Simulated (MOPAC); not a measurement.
# PM6 run of C5H7F (SMILES FC1C=CCC1)

Aim: the adiabatic ionisation energy of C5H7F at PM6, from 2 runs. 

Program for the calculation: MOPAC 23.2.5.

### 1 The molecule

The species is C5H7F (13 atoms), meant as a singlet with charge 0. As SMILES, `FC1C=CCC1`. All atoms were displaced at random from a relaxed shape. The run starts from this shape.

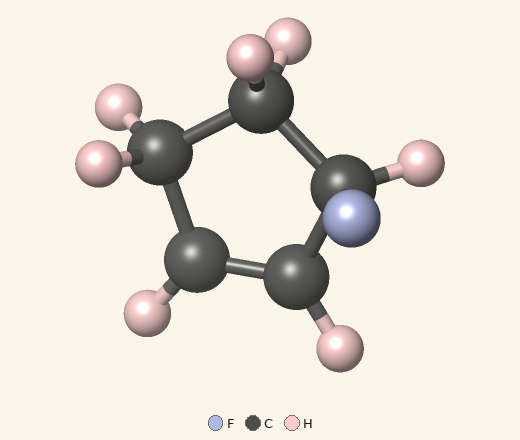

Viewed from a chosen angle; fluorine light blue, carbon dark grey, hydrogen pink.

### 2 A structure relaxation at PM6

job.mop reads:

```
CYCLES=300 DISP GNORM=0.02 PRECISE MULLIK PM6 THREADS=1 AUX(PRECISION=6)

FC1C=CCC1
F     -0.338599 +1     2.077903 +1     0.712903 +1
C     -0.440358 +1     0.688999 +1     0.929733 +1
C     -1.348722 +1     0.094002 +1    -0.117876 +1
C     -0.678708 +1    -0.548504 +1    -1.043667 +1
C      0.803280 +1    -0.581836 +1    -0.755098 +1
C      0.894473 +1     0.024851 +1     0.638967 +1
H     -0.765303 +1     0.571204 +1     1.941520 +1
H     -2.414188 +1     0.276809 +1    -0.115795 +1
H     -1.115338 +1    -1.027254 +1    -1.895712 +1
H      1.334753 +1     0.024629 +1    -1.540712 +1
H      1.250004 +1    -1.567346 +1    -0.840032 +1
H      1.086709 +1    -0.772386 +1     1.375966 +1
H      1.730567 +1     0.738183 +1     0.743035 +1
```

Launch:

```sh
mopac job.mop
```

job.out:

```text
MOPAC v23.2.5
PM6 CALCULATION RESULTS
[...]
 *  GNORM      - EXIT WHEN GRADIENT NORM DROPS BELOW 0.020
[...]
           Empirical Formula: C5 H7 F  =    13 atoms
      MOLECULAR POINT GROUP   :   C1
[...]
 CYCLE:     1 TIME:   0.004 TIME LEFT:  2.00D  GRAD.:   226.357 HEAT: -38.29831
[...]
 CYCLE:    44 TIME:   0.000 TIME LEFT:  2.00D  GRAD.:     0.020 HEAT: -43.08555
[...]
     SCF FIELD WAS ACHIEVED
[...]
                              SUM =        -43.08555 KCAL/MOL = FINAL HEAT OF FORMATION
          TOTAL ENERGY            =      -1178.44966 EV
          ELECTRONIC ENERGY       =      -4220.52813 EV
          CORE-CORE REPULSION     =       3042.07847 EV
          COSMO AREA              =        121.40 SQUARE ANGSTROMS
          COSMO VOLUME            =        110.24 CUBIC ANGSTROMS
          GRADIENT NORM           =          0.01954          =       0.00542 PER ATOM
          IONIZATION POTENTIAL    =         10.088884 EV
          HOMO LUMO ENERGIES (EV) =        -10.089  0.880
          NO. OF FILLED LEVELS    =         17
          MOLECULAR WEIGHT        =         86.1087         POINT GROUP:  C1
[...]
              NET ATOMIC CHARGES AND DIPOLE CONTRIBUTIONS
  ATOM NO.   TYPE          CHARGE      No. of ELECS.   s-Pop       p-Pop
    1          F          -0.216305        7.2163     1.97260     5.24371
    2          C           0.131400        3.8686     1.12343     2.74517
    3          C          -0.251925        4.2519     1.12466     3.12727
    4          C          -0.094333        4.0943     1.11875     2.97558
    5          C          -0.264793        4.2648     1.08875     3.17604
    6          C          -0.321761        4.3218     1.10066     3.22110
    7          H           0.120193        0.8798     0.87981
    8          H           0.162890        0.8371     0.83711
    9          H           0.142865        0.8571     0.85713
   10          H           0.146941        0.8531     0.85306
   11          H           0.143410        0.8566     0.85659
   12          H           0.143287        0.8567     0.85671
[...]
 DIPOLE           X         Y         Z       TOTAL
 POINT-CHG.     0.506    -2.186    -0.226     2.255
 HYBRID         0.089     0.207    -0.047     0.230
 SUM            0.595    -1.979    -0.273     2.084
[...]
 * JOB ENDED NORMALLY *
[...]
```

Wall time 0.1 s (1 thread of Intel Xeon 6975P-C (Granite Rapids), shared host).

Step by step:

```
step  energy from the first frame kept (eV)  largest force (eV/Å)
   0                                 0.0000                6.8290
   2                                -0.1275                1.4933
   4                                -0.1633                0.5796
   6                                -0.1740                0.2137
   8                                -0.1780                0.1857
  10                                -0.1816                0.1046
  12                                -0.1827                0.0786
  14                                -0.1843                0.0967
  16                                -0.1882                0.0959
  18                                -0.1927                0.1248
  20                                -0.1984                0.0689
  22                                -0.2003                0.0611
  24                                -0.2030                0.0888
  26                                -0.2054                0.0654
  28                                -0.2067                0.0675
  30                                -0.2072                0.0239
  32                                -0.2075                0.0171
  34                                -0.2076                0.0095
  36                                -0.2076                0.0034
  38                                -0.2076                0.0016
  40                                -0.2076                0.0008
  42                                -0.2076                0.0006
  43                                -0.2076                0.0004
```

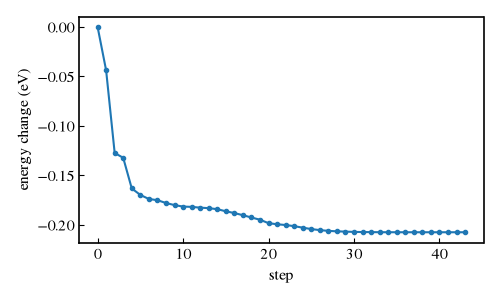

Energy along the run.

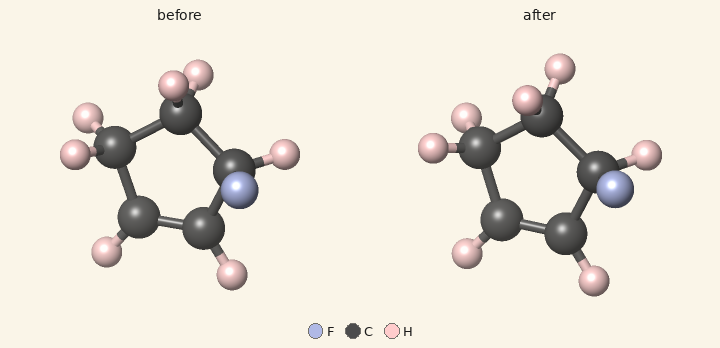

Before and after, at one scale.

After the run. Bond lengths: F1–C2 1.374 Å, C2–C3 1.515 Å, C3–C4 1.338 Å, C4–C5 1.510 Å, C2–C6 1.550 Å, C5–C6 1.548 Å, C2–H7 1.111 Å, C3–H8 1.077 Å, C4–H9 1.078 Å, C5–H10 1.105 Å, C5–H11 1.104 Å, C6–H12 1.101 Å, C6–H13 1.104 Å. Some angles: F1–C2–C3 109.4°, F1–C2–C6 110.0°, C3–C2–C6 105.4°, C2–C3–C4 111.3°, C3–C4–C5 112.6°, C4–C5–C6 105.1°, C2–C6–C5 105.6°, F1–C2–H7 105.9°, C3–C2–H7 113.0°, C6–C2–H7 113.1°.

### 3 The doublet cation: a geometry optimisation at PM6

run.mop reads:

```
PM6 DOUBLET UHF GNORM=0.05 CYCLES=300 CHARGE=1 DISP AUX(PRECISION=6) T=10M THREADS=1
C5H7F

F     -0.421808 1     2.047357 1     0.925260 1
C     -0.442367 1     0.673967 1     0.912887 1
C     -1.347648 1     0.194212 1    -0.203248 1
C     -0.677348 1    -0.557283 1    -1.084106 1
C      0.783532 1    -0.698901 1    -0.731150 1
C      0.965868 1     0.126187 1     0.565551 1
H     -0.794030 1     0.366421 1     1.920393 1
H     -2.388469 1     0.469350 1    -0.220288 1
H     -1.067844 1    -1.037974 1    -1.966859 1
H      1.426170 1    -0.320596 1    -1.546396 1
H      1.058098 1    -1.757561 1    -0.579407 1
H      1.360112 1    -0.494507 1     1.385068 1
H      1.694671 1     0.941890 1     0.417026 1
```

Launch:

```sh
mopac run.mop
```

run.out:

```text
MOPAC v23.2.5
PM6 CALCULATION RESULTS
[...]
 *  GNORM      - EXIT WHEN GRADIENT NORM DROPS BELOW 0.050
[...]
           Empirical Formula: C5 H7 F  =    13 atoms
      MOLECULAR POINT GROUP   :   C1
[...]
 CYCLE:     1 TIME:   0.004 TIME LEFT: 10.00M  GRAD.:   177.326 HEAT:  179.2493
[...]
 CYCLE:    57 TIME:   0.000 TIME LEFT: 10.00M  GRAD.:     0.042 HEAT:  172.0459
[...]
     SCF FIELD WAS ACHIEVED
[...]
                              SUM =        172.04587 KCAL/MOL = FINAL HEAT OF FORMATION
          TOTAL ENERGY            =      -1169.12068 EV
          ELECTRONIC ENERGY       =      -4194.12976 EV
          CORE-CORE REPULSION     =       3025.00909 EV
          COSMO AREA              =        121.88 SQUARE ANGSTROMS
          COSMO VOLUME            =        110.61 CUBIC ANGSTROMS
          GRADIENT NORM           =          0.04185          =       0.01161 PER ATOM
          IONIZATION POTENTIAL    =         16.211295 EV
          ALPHA SOMO LUMO (EV)    =        -16.211 -6.774
          BETA  SOMO LUMO (EV)    =        -17.145 -8.513
          NO. OF ALPHA ELECTRONS  =         17
          NO. OF BETA  ELECTRONS  =         16
          MOLECULAR WEIGHT        =         86.1087         POINT GROUP:  C1
[...]
              NET ATOMIC CHARGES AND DIPOLE CONTRIBUTIONS
  ATOM NO.   TYPE          CHARGE      No. of ELECS.   s-Pop       p-Pop
    1          F          -0.084880        7.0849     1.97435     5.11053
    2          C           0.000418        3.9996     1.13319     2.86639
    3          C           0.039431        3.9606     1.20302     2.75755
    4          C           0.185677        3.8143     1.18272     2.63161
    5          C          -0.379699        4.3797     1.10103     3.27867
    6          C          -0.283456        4.2835     1.10154     3.18191
    7          H           0.206708        0.7933     0.79329
    8          H           0.214666        0.7853     0.78533
    9          H           0.198194        0.8018     0.80181
   10          H           0.256425        0.7436     0.74357
   11          H           0.252817        0.7472     0.74718
   12          H           0.192126        0.8079     0.80787
[...]
 DIPOLE           X         Y         Z       TOTAL
 POINT-CHG.    -0.647    -4.466    -2.907     5.368
 HYBRID        -0.146     0.033    -0.251     0.292
 SUM           -0.793    -4.433    -3.158     5.500
[...]
                    (S**2)  =    0.752916
[...]
 * JOB ENDED NORMALLY *
[...]
```

It took 0.14 s on 1 thread of Intel Xeon 6975P-C (Granite Rapids), shared host.

Steps, from the record of the run:

```
step  energy from the first frame kept (eV)  largest force (eV/Å)
   0                                 0.0000                5.4655
   3                                -0.2852                0.7218
   6                                -0.2980                0.2059
   9                                -0.3013                0.2136
  12                                -0.3037                0.0820
  15                                -0.3049                0.0662
  18                                -0.3066                0.0614
  21                                -0.3093                0.0831
  24                                -0.3101                0.0205
  27                                -0.3104                0.0232
  30                                -0.3108                0.0334
  33                                -0.3115                0.0843
  36                                -0.3120                0.0305
  39                                -0.3117                0.0670
  42                                -0.3123                0.0070
  45                                -0.3124                0.0057
  48                                -0.3124                0.0035
  51                                -0.3124                0.0023
  54                                -0.3124                0.0015
  56                                -0.3124                0.0010
```

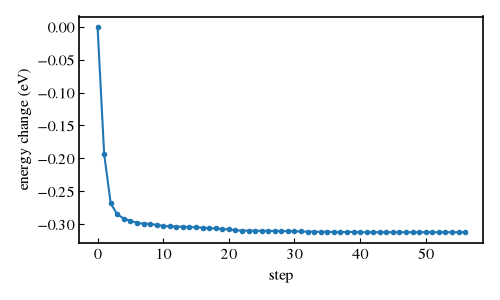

Energy along the run.

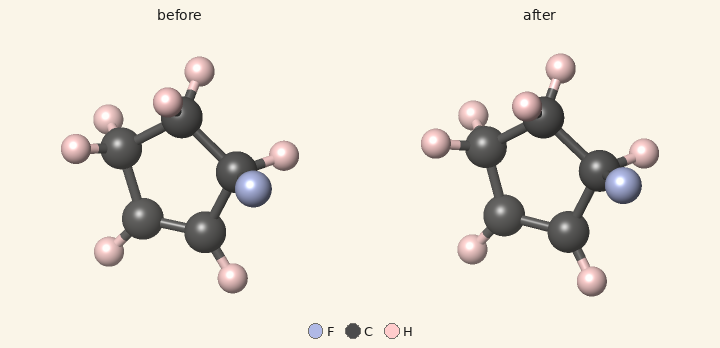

Before and after, at one scale.

After the run. Bond lengths: F1–C2 1.361 Å, C2–C3 1.501 Å, C3–C4 1.426 Å, C4–C5 1.455 Å, C2–C6 1.548 Å, C5–C6 1.540 Å, C2–H7 1.132 Å, C3–H8 1.093 Å, C4–H9 1.096 Å, C5–H10 1.132 Å, C5–H11 1.130 Å, C6–H12 1.110 Å, C6–H13 1.113 Å. Some angles: F1–C2–C3 110.1°, F1–C2–C6 112.2°, C3–C2–C6 105.5°, C2–C3–C4 109.8°, C3–C4–C5 110.7°, C4–C5–C6 107.5°, C2–C6–C5 105.3°, F1–C2–H7 106.6°, C3–C2–H7 110.6°, C6–C2–H7 111.9°.

### 4 Outcome

Level: PM6.

```
                                                               quantity           value
                                    run 1, PM6: total energy at the end    -43.30723 Eh
                                              run 1, PM6: dipole moment          2.08 D
                                                run 1, PM6: HOMO energy       -10.09 eV
                                                run 1, PM6: LUMO energy         0.88 eV
                                              run 1, PM6: HOMO–LUMO gap        10.97 eV
                                          run 1, PM6: heat of formation  -43.1 kcal/mol
                                doublet cation: total energy at the end    -42.96439 Eh
                             doublet cation: HOMO energy (over α and β)       -16.21 eV
                             doublet cation: LUMO energy (over α and β)        -8.51 eV
                                      doublet cation: heat of formation  172.0 kcal/mol
                                                   doublet cation: ⟨S²⟩           0.753
adiabatic ionisation energy (to the doublet cation, no zero-point term)        9.329 eV
```

The adiabatic ionisation energy (to the doublet cation, no zero-point term) is 9.33 eV (900 kJ/mol). The optimisation (run 1, PM6) took 43 steps and changed the energy by -0.208 eV. Mulliken charges (run 1, PM6) run from -0.41 on C6 to +0.21 on H8. The optimisation (doublet cation) took 56 steps and changed the energy by -0.312 eV.
